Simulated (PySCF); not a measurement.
# C$_{5}$H$_{9}$NO: what the fields show

```xyz
16

C     2.3077   -1.0662   -0.8916
O     1.2012   -1.3373   -0.0550
C     0.2728   -0.3894    0.0042
N     0.3256    0.7183   -0.6177
C    -0.8934    1.4520   -0.3231
C    -1.5494    0.7555    0.8887
C    -0.9555   -0.6526    0.8321
H     2.9561   -1.9499   -0.8476
H     1.9807   -0.8797   -1.9260
H     2.8512   -0.1739   -0.5447
H    -1.5514    1.4342   -1.2119
H    -0.6689    2.5131   -0.1298
H    -2.6481    0.7746    0.8647
H    -1.2330    1.2545    1.8183
H    -0.7169   -1.0982    1.8086
H    -1.5997   -1.3724    0.2972
```

Geometry: PBE0-D3(BJ)/def2-SVP.

Computed with CAM-B3LYP/def2-SVPD, SCF density, gas phase (PySCF).

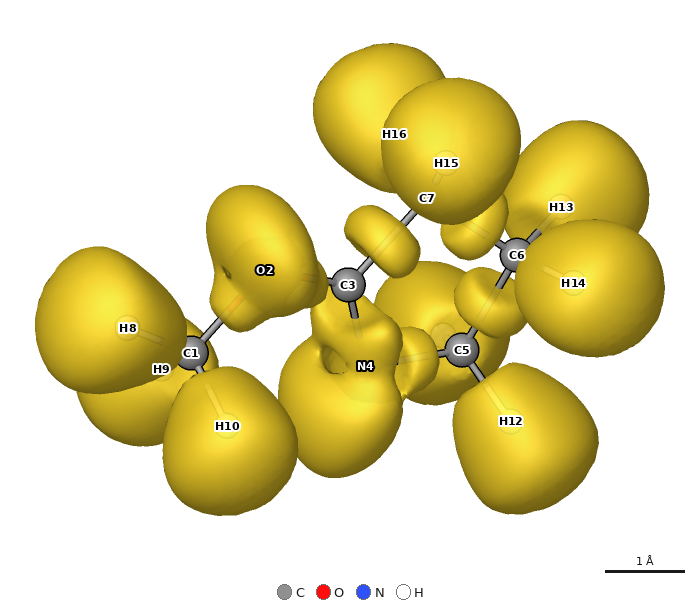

Figure 1. Isosurface of the ELF at 0.75 (yellow), seen at a tilt. Only the valence region is drawn (cores and ρ < 0.01 e/Å³ removed).

Question: Describe the localisation domains.

Answer: At this value the surface marks out three regions between bonded C–C atoms (shared pairs), nine regions around hydrogen nuclei, one region on N in which the atom's valence shell and bonds are merged and one region on O in which the atom's valence shell and bonds are merged. Along the contacts the grid gives the following. C–N (1.27 Å): the ELF peaks at about 0.90 between the atoms; a multiple bond. C–O (1.33 Å): the ELF peaks at about 0.90 between the atoms; a polar covalent bond.

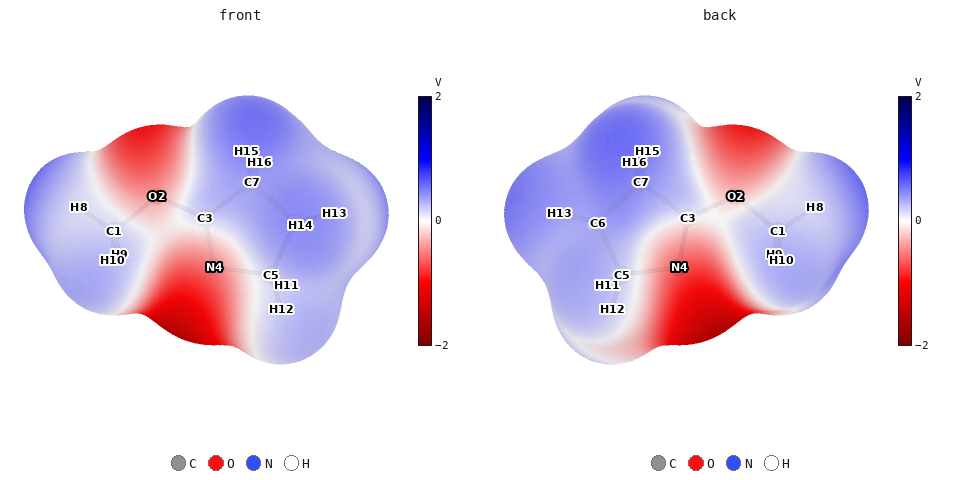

Figure 2. The electrostatic potential painted on the density surface at 0.001 e/bohr³, seen from the front and from behind; the colour scale runs from red (negative) to blue (positive).

Question: Where is the surface potential most negative and most positive?

Answer: The most negative region (about −1.5 V, or −35 kcal/mol for a unit charge) lies over N4, the most positive (about +0.6 V, or +14 kcal/mol for a unit charge) over H8, H15 and H16. N4 is a likely acceptor of a hydrogen bond.

Question: What dipole moment does the calculation give?

Answer: Its dipole moment is 1.01 D.

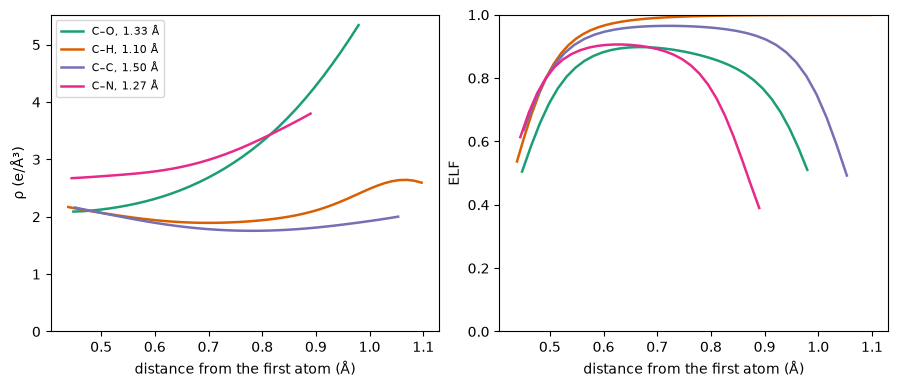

Figure 3. Total electron density and ELF along straight lines between neighbouring atoms. The curves leave out the atomic cores.

Question: What kind of bonding do the profiles show?

Answer: C–O (1.33 Å): ρ is about 2.5 e/Å³ halfway; the ELF peaks at about 0.90 between the atoms; a shared but strongly polarised pair.
C–H (1.10 Å): the density is about 2 e/Å³ at the midpoint; the ELF climbs to about 1 towards the hydrogen, as it does in any bond to H: an ordinary covalent bond to hydrogen.
C–C (1.50 Å): ρ is about 1.8 e/Å³ halfway; the ELF peaks at about 0.95 between the atoms (a covalent bond).
C–N (1.27 Å): ρ is about 2.8 e/Å³ halfway; the ELF peaks at about 0.90 between the atoms: a multiple bond.

Time and hardware: the TDDFT CAM-B3LYP/def2-SVPD run behind this (16 atoms in its input) took 44 s of wall time on one thread of Arm Neoverse V2, with a peak memory of 1 GiB. The host was shared, so the time is rough.
